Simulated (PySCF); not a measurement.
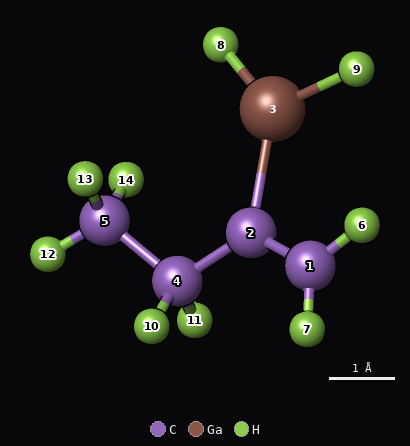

Fig. 1: The starting structure (ball-and-stick view, seen at a tilt; atoms are numbered from 1 in the order of the input). Sticks mark near contacts. Bond lengths as drawn: C–C 1.36 to 1.54 Å, C–Ga 2.02 Å, C–H 1.06 to 1.12 Å and Ga–H 1.58 to 1.61 Å.

# Geometry relaxation of C₄H₉Ga

- system: C₄H₉Ga, SMILES C=[C]([GaH2])CC
- method: PBE0-D3(BJ)/def2-SVP geometry optimisation, gas phase (PySCF 2.14.0)

It belongs to a series of runs on one base structure; here: constitutional isomer.

**What the program printed**
```
step   0  E = -2081.84110190  max force = 0.037768
step   1  E = -2081.84808723  max force = 0.003231
step   2  E = -2081.84832206  max force = 0.002684
step   3  E = -2081.84862397  max force = 0.001490
step   4  E = -2081.84887498  max force = 0.001364
step   5  E = -2081.84951447  max force = 0.004466
step   6  E = -2081.84993268  max force = 0.005014
step   7  E = -2081.85046824  max force = 0.002730
step   8  E = -2081.85065195  max force = 0.000572
step   9  E = -2081.85065923  max force = 0.000248
optimisation converged
```

**Trajectory as extended XYZ (Å, eV, eV/Å), 10 frames, from step=0 to step=9**
```
14
Properties=species:S:1:pos:R:3:forces:R:3 step=0 energy=-56649.78186
C     1.4157   -1.2962    0.7512   -0.9278   1.8990  -1.0120
C     0.5465   -0.4467    0.1366    1.9421   0.1390   0.3376
Ga    1.3671    1.3386   -0.3275    0.4471  -0.4416   0.2784
C    -0.8587   -0.7684   -0.1316   -1.7227   0.3647   0.5907
C    -1.7064    0.5071   -0.2731    0.5804  -0.4992   0.7083
H     2.4242   -0.9655    0.9076    0.8365   0.0020   0.2156
H     1.1353   -2.2606    1.0971   -0.3595  -1.2322   0.4317
H     0.7462    2.6205   -1.0045   -0.1441  -0.1538  -0.0005
H     2.9179    1.4706    0.0863   -0.3616  -0.1155  -0.0679
H    -1.2982   -1.3996    0.6834    0.2990   0.1643  -0.3671
H    -0.9684   -1.3454   -1.0506    0.0847  -0.3064  -0.4045
H    -2.7547    0.3024   -0.4033   -0.8255  -0.2457  -0.2095
H    -1.6187    1.1318    0.6298    0.0571   0.0345   0.0375
H    -1.3550    1.0963   -1.1092    0.0942   0.3909  -0.5383
14
Properties=species:S:1:pos:R:3:forces:R:3 step=1 energy=-56649.97194
C     1.3995   -1.2511    0.7421   -0.0075  -0.1241   0.1258
C     0.5869   -0.3748    0.1225   -0.0246  -0.1262   0.0446
Ga    1.5059    1.2989   -0.3205   -0.1651   0.0225  -0.1124
C    -0.8676   -0.7021   -0.1414    0.0493   0.1287  -0.0145
C    -1.7750    0.5151   -0.2487    0.0106   0.0574  -0.0237
H     2.4526   -1.0101    0.9322   -0.0246  -0.0915   0.0019
H     1.0579   -2.2400    1.0987    0.0184   0.1661  -0.0731
H     0.8158    2.5107   -1.0378   -0.0128   0.0775  -0.0332
H     3.0147    1.3654    0.0904    0.1161   0.0009   0.0378
H    -1.2365   -1.3718    0.6537    0.0031  -0.0688   0.0044
H    -0.9356   -1.2830   -1.0792    0.0290   0.0057  -0.0081
H    -2.8316    0.2372   -0.3888    0.0622  -0.0475  -0.0286
H    -1.7185    1.1310    0.6621    0.0013   0.0280   0.0504
H    -1.4781    1.1593   -1.0927   -0.0554  -0.0288   0.0288
14
Properties=species:S:1:pos:R:3:forces:R:3 step=2 energy=-56649.97833
C     1.3863   -1.2666    0.7594   -0.0243  -0.0209   0.0366
C     0.6080   -0.3658    0.1288    0.0764  -0.1023   0.0662
Ga    1.4893    1.3244   -0.3522    0.0664  -0.0595   0.0009
C    -0.8418   -0.6917   -0.1438   -0.0449   0.0786  -0.0087
C    -1.7638    0.5158   -0.2327   -0.0047   0.0002   0.0367
H     2.4492   -1.1124    0.9758   -0.0141   0.1380  -0.0633
H     0.9821   -2.2329    1.0972   -0.0162   0.0105  -0.0050
H     0.7945    2.5300   -1.0883   -0.0042  -0.0389   0.0144
H     3.0060    1.4169    0.0617    0.0065   0.0169  -0.0052
H    -1.2066   -1.3826    0.6369   -0.0071  -0.0250  -0.0297
H    -0.8964   -1.2586   -1.0910   -0.0146   0.0270  -0.0258
H    -2.8102    0.2124   -0.3866    0.0009  -0.0050  -0.0118
H    -1.7254    1.1160    0.6915   -0.0035  -0.0128   0.0014
H    -1.4808    1.1800   -1.0639   -0.0166  -0.0069  -0.0066
14
Properties=species:S:1:pos:R:3:forces:R:3 step=3 energy=-56649.98654
C     1.3842   -1.2608    0.7675    0.0521   0.0766   0.0116
C     0.6044   -0.3690    0.1291   -0.0468  -0.0381   0.0045
Ga    1.5060    1.3085   -0.3572    0.0483  -0.0308  -0.0124
C    -0.8458   -0.6879   -0.1533    0.0070   0.0247   0.0106
C    -1.7740    0.5160   -0.2223    0.0069   0.0038   0.0543
H     2.4443   -1.0691    0.9646    0.0097  -0.0001   0.0160
H     0.9969   -2.2273    1.1197   -0.0163  -0.0159   0.0029
H     0.8163    2.5077   -1.1082    0.0052  -0.0208   0.0097
H     3.0234    1.3992    0.0658   -0.0398   0.0046  -0.0154
H    -1.2128   -1.3955    0.6118    0.0022  -0.0231  -0.0285
H    -0.8958   -1.2370   -1.1113   -0.0138   0.0309  -0.0232
H    -2.8159    0.2046   -0.3880   -0.0144   0.0034  -0.0024
H    -1.7450    1.0977    0.7144   -0.0051  -0.0193  -0.0145
H    -1.4958    1.1978   -1.0400    0.0050   0.0042  -0.0132
14
Properties=species:S:1:pos:R:3:forces:R:3 step=4 energy=-56649.99337
C     1.3837   -1.2437    0.7848   -0.0424   0.0212   0.0314
C     0.6020   -0.3705    0.1248   -0.0271   0.0638  -0.0309
Ga    1.5248    1.2877   -0.3786   -0.0020   0.0119  -0.0419
C    -0.8465   -0.6831   -0.1748    0.0702  -0.0630   0.0212
C    -1.7846    0.5144   -0.1964    0.0095   0.0142   0.0424
H     2.4399   -1.0370    0.9876    0.0055  -0.0217   0.0162
H     0.9979   -2.2043    1.1518   -0.0021  -0.0564   0.0231
H     0.8420    2.4680   -1.1623    0.0068   0.0159  -0.0084
H     3.0365    1.3850    0.0581   -0.0310  -0.0030  -0.0091
H    -1.2143   -1.4261    0.5556    0.0175  -0.0255  -0.0189
H    -0.8900   -1.1903   -1.1564   -0.0068   0.0346  -0.0159
H    -2.8213    0.1979   -0.3842   -0.0132   0.0069   0.0061
H    -1.7687    1.0527    0.7657   -0.0036  -0.0083  -0.0107
H    -1.5108    1.2339   -0.9829    0.0189   0.0095  -0.0048
14
Properties=species:S:1:pos:R:3:forces:R:3 step=5 energy=-56650.01077
C     1.3509   -1.2001    0.8568   -0.0698   0.1045   0.0095
C     0.6046   -0.3675    0.1118   -0.0791   0.1621  -0.0841
Ga    1.5726    1.2350   -0.4726   -0.0700   0.0507  -0.0668
C    -0.8293   -0.6617   -0.2520    0.0931  -0.2297  -0.0370
C    -1.8025    0.4966   -0.0941   -0.0249   0.0016   0.0082
H     2.3943   -0.9545    1.0796    0.0326  -0.1581   0.0987
H     0.9486   -2.1339    1.2701    0.0330  -0.0787   0.0317
H     0.9209    2.3399   -1.3804   -0.0008   0.0440  -0.0403
H     3.0630    1.3728    0.0096    0.0130  -0.0119   0.0132
H    -1.1916   -1.5263    0.3345    0.0442  -0.0024   0.0116
H    -0.8482   -0.9995   -1.3057   -0.0107   0.0468   0.0099
H    -2.8208    0.1799   -0.3659   -0.0170   0.0252   0.0234
H    -1.8294    0.8583    0.9455    0.0033   0.0184   0.0067
H    -1.5424    1.3457   -0.7445    0.0531   0.0273   0.0152
14
Properties=species:S:1:pos:R:3:forces:R:3 step=6 energy=-56650.02215
C     1.2911   -1.1267    0.9440   -0.1521   0.0225  -0.0138
C     0.6099   -0.3444    0.0912    0.0640   0.2430  -0.0958
Ga    1.6371    1.1787   -0.5934   -0.0867   0.0695  -0.0532
C    -0.8009   -0.6193   -0.3529    0.0266  -0.2578  -0.1451
C    -1.8202    0.4419    0.0397   -0.0412  -0.0240  -0.0408
H     2.3219   -0.8818    1.2202    0.0091  -0.1326   0.1142
H     0.8407   -2.0223    1.3913    0.0594  -0.0903   0.0460
H     1.0283    2.1591   -1.6606   -0.0015   0.0502  -0.0512
H     3.1020    1.3789   -0.0602    0.0140  -0.0160   0.0228
H    -1.1360   -1.6048    0.0215    0.0504   0.0256   0.0645
H    -0.8006   -0.7132   -1.4561   -0.0222   0.0240   0.0550
H    -2.8195    0.1638   -0.3293   -0.0092   0.0181   0.0284
H    -1.8831    0.5501    1.1326    0.0207   0.0423   0.0239
H    -1.5802    1.4250   -0.3953    0.0688   0.0256   0.0450
14
Properties=species:S:1:pos:R:3:forces:R:3 step=7 energy=-56650.03673
C     1.2857   -1.1400    0.9377   -0.1042   0.0009  -0.0102
C     0.6143   -0.3481    0.0840    0.0313   0.1009  -0.0201
Ga    1.6135    1.1986   -0.5915   -0.0484   0.0330  -0.0230
C    -0.7980   -0.6354   -0.3515    0.0142  -0.1404  -0.0888
C    -1.7994    0.4478    0.0296   -0.0295   0.0063  -0.0111
H     2.3112   -0.9097    1.2458    0.0073  -0.0634   0.0334
H     0.8330   -2.0476    1.3624    0.0322  -0.0139   0.0207
H     0.9931    2.1802   -1.6527   -0.0003   0.0236  -0.0299
H     3.0751    1.4135   -0.0548    0.0164  -0.0042   0.0184
H    -1.1323   -1.6070    0.0561    0.0347   0.0066   0.0384
H    -0.8117   -0.7538   -1.4509   -0.0041   0.0113   0.0185
H    -2.8115    0.1835   -0.3141    0.0070   0.0108   0.0086
H    -1.8400    0.5858    1.1206    0.0125   0.0189   0.0190
H    -1.5426    1.4170   -0.4279    0.0308   0.0096   0.0259
14
Properties=species:S:1:pos:R:3:forces:R:3 step=8 energy=-56650.04173
C     1.2613   -1.1341    0.9472    0.0002  -0.0136   0.0149
C     0.6176   -0.3446    0.0704    0.0221  -0.0086  -0.0294
Ga    1.6060    1.2064   -0.6139    0.0048   0.0010  -0.0001
C    -0.7896   -0.6404   -0.3757   -0.0288   0.0049   0.0008
C    -1.7820    0.4367    0.0504   -0.0166   0.0000  -0.0006
H     2.2818   -0.9219    1.2849   -0.0026   0.0060   0.0013
H     0.7927   -2.0365    1.3672    0.0042   0.0069  -0.0078
H     0.9950    2.1569   -1.7111   -0.0005  -0.0027   0.0007
H     3.0542    1.4525   -0.0508    0.0000   0.0033   0.0072
H    -1.1119   -1.6214    0.0173    0.0059   0.0035   0.0106
H    -0.8137   -0.7277   -1.4768    0.0039  -0.0009   0.0037
H    -2.8021    0.1980   -0.2874    0.0026   0.0057  -0.0064
H    -1.8043    0.5425    1.1461    0.0034  -0.0045  -0.0005
H    -1.5142    1.4182   -0.3749    0.0013  -0.0010   0.0056
14
Properties=species:S:1:pos:R:3:forces:R:3 step=9 energy=-56650.04192
C     1.2611   -1.1349    0.9458    0.0017  -0.0014   0.0037
C     0.6181   -0.3462    0.0673    0.0084  -0.0041  -0.0098
Ga    1.6065    1.2062   -0.6145    0.0008   0.0021   0.0062
C    -0.7905   -0.6413   -0.3764   -0.0128   0.0051  -0.0002
C    -1.7816    0.4372    0.0501    0.0005  -0.0026   0.0019
H     2.2803   -0.9209    1.2861    0.0012   0.0019  -0.0043
H     0.7929   -2.0377    1.3647   -0.0019   0.0029  -0.0009
H     0.9972    2.1557   -1.7135    0.0014  -0.0038  -0.0006
H     3.0512    1.4567   -0.0435   -0.0022   0.0010   0.0029
H    -1.1121   -1.6212    0.0198    0.0020   0.0018   0.0048
H    -0.8157   -0.7306   -1.4772   -0.0021  -0.0020  -0.0002
H    -2.8023    0.2008   -0.2874    0.0028   0.0015  -0.0058
H    -1.8023    0.5425    1.1459   -0.0013  -0.0034  -0.0005
H    -1.5122    1.4184   -0.3745    0.0013   0.0010   0.0028
```

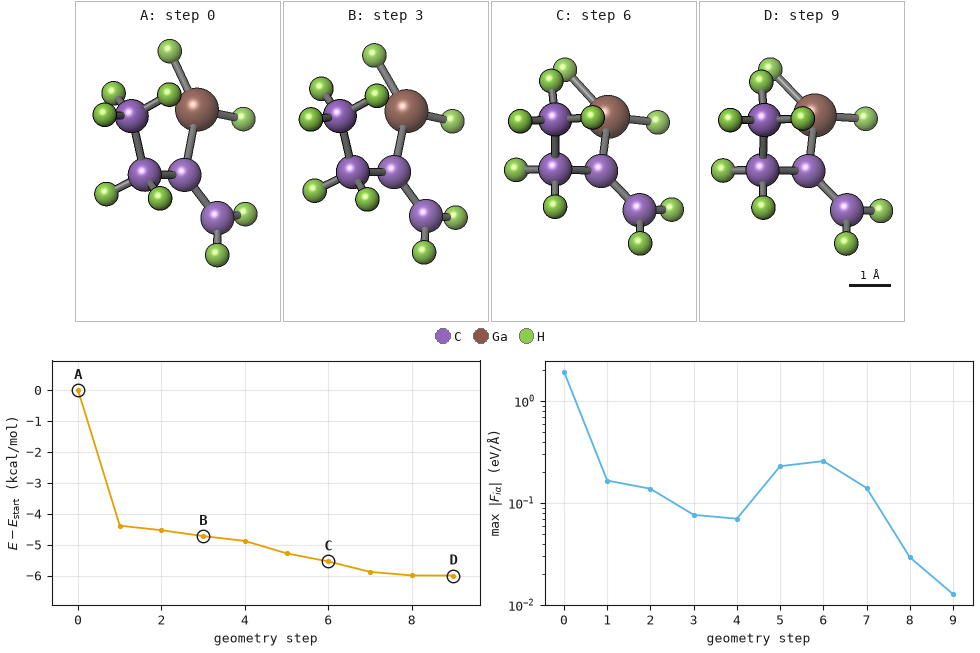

Fig. 2: Frames of the relaxation (ball-and-stick view, seen at a tilt) above the curves, on which the letters mark them (steps are counted from 0).

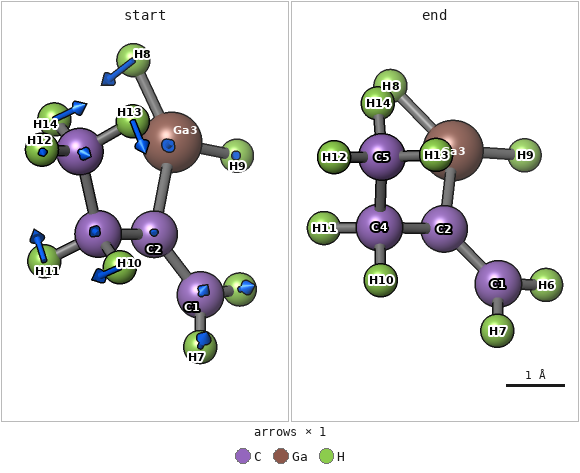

Fig. 3: Before (left) and after (right) the relaxation, at one scale (ball-and-stick view, seen at a tilt). The blue arrows give the displacements, at true length. After 9 geometry steps the energy has fallen by 6.00 kcal/mol. Largest force component: 1.9 eV/Å at the start, 0.013 eV/Å at the end. H8 moves most after the best rigid fit: 0.88 Å. Largest moves by element: H 0.88 Å, Ga 0.38 Å, C 0.33 Å. Among the contacts that change: C2–Ga3 2.019 → 1.963 Å, C2–C4 1.466 → 1.506 Å, C1–H7 1.062 → 1.100 Å, Ga3–H9 1.610 → 1.573 Å. Among the angles that change: C2–Ga3–H8 131.1° → 121.6°, H8–Ga3–H9 115.0° → 120.8°, C2–C1–H6 118.3° → 122.2°. (Atoms are counted from 1 in the order of the input.)

This output came from the following input.

**Input**
```
{"job": {"xc": "PBE0", "basis": "def2-SVP", "d3": "d3bj", "grid": 1, "shake": 0.01, "kind": "geom"}, "charge": 0, "multiplicity": 1}
C      1.415680    -1.296190     0.751220
C      0.546530    -0.446750     0.136560
Ga     1.367070     1.338620    -0.327520
C     -0.858710    -0.768380    -0.131620
C     -1.706360     0.507070    -0.273060
H      2.424250    -0.965540     0.907640
H      1.135270    -2.260570     1.097050
H      0.746210     2.620520    -1.004460
H      2.917850     1.470570     0.086260
H     -1.298180    -1.399620     0.683410
H     -0.968350    -1.345360    -1.050560
H     -2.754710     0.302440    -0.403270
H     -1.618710     1.131800     0.629830
H     -1.355000     1.096330    -1.109230
```

The first line tells a small driver script what to run in PySCF; the rest is the geometry in Å.

Run as:
```bash
OMP_NUM_THREADS=1 python <driver script> task.json out
```

**Key numbers**

- outcome: converged
- total energy: −2081.850659 hartree
- dipole moment: 0.92 D
- point group: C1
- hardware: 1 CPU thread, shared host
- wall time: 92 s
- peak memory: 0.57 GiB

Hardware: one thread of Intel Xeon Platinum 8259CL. The machine was shared with other jobs.
